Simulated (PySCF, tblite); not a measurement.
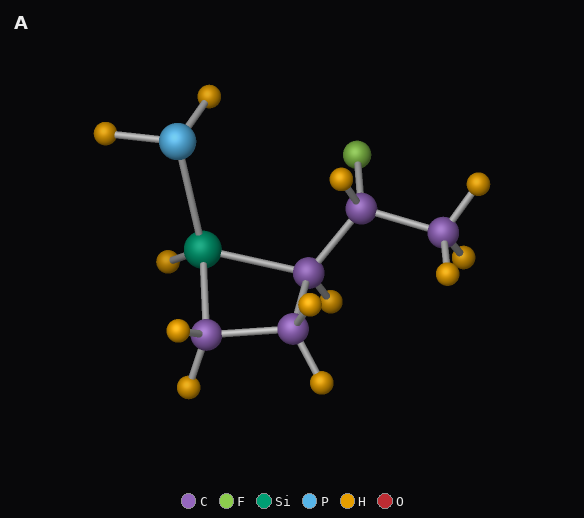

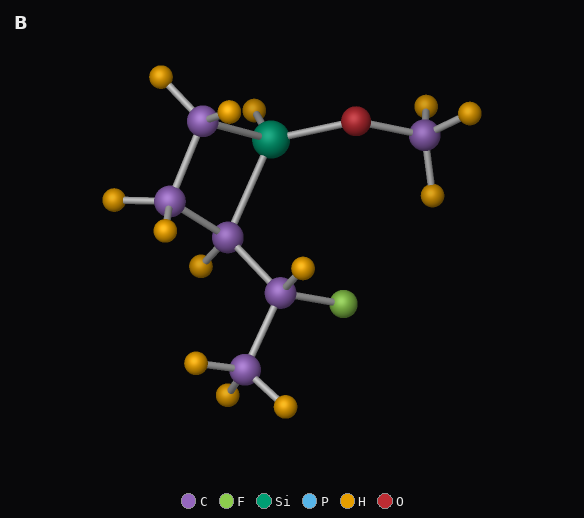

Two related species, optimised with GFN2-xTB; properties computed with PySCF 2.14.0. Both: charge 0, singlet.

> Identify both.

A is C5H12FPSi (C[C@@H](F)[C@H]1CC[Si@H]1P), B is C6H13FOSi (CO[Si@@H]1CC[C@@H]1[C@@H](C)F).

Compare them. With PBE0/pcSseg-1: dipole moment (D), HOMO–LUMO gap (eV), HOMO energy (Kohn–Sham orbital) (eV), shielding of Si (ppm), Hirshfeld charge of Si (e), IAO charge of Si (e). With GFN2-xTB: mean Si–C length (Å), mean Si–H length (Å).

```json
{"quantity": "dipole moment (D)", "A": "1.52", "B": "0.56"}
{"quantity": "HOMO–LUMO gap (eV)", "A": "7.61", "B": "8.20"}
{"quantity": "HOMO energy (Kohn–Sham orbital) (eV)", "A": "−7.46", "B": "−7.35"}
{"quantity": "shielding of Si (ppm)", "A": "354.9", "B": "353.1"}
{"quantity": "Hirshfeld charge of Si (e)", "A": "0.31", "B": "0.42"}
{"quantity": "IAO charge of Si (e)", "A": "0.70", "B": "1.12"}
{"quantity": "mean Si–C length (Å)", "A": "1.921", "B": "1.912"}
{"quantity": "mean Si–H length (Å)", "A": "1.470", "B": "1.464"}
```

Each is one conformer, and GFN2-xTB frequency runs at these geometries show minima.

The geometry is semi-empirical. Around P, Si such bond lengths and angles can be off by a tenth of an ångström or more and by several degrees, and values that hang on the shape move with them.

Wall-clock times with 20 to 22 atoms in the input: PBE0/pcSseg-1 NMR shielding in PySCF (2 runs), 72 to 88 s each. They ran on one thread of Arm Neoverse N1. Each time covers all that its run computed. The hosts were shared with other jobs, which can slow a run.
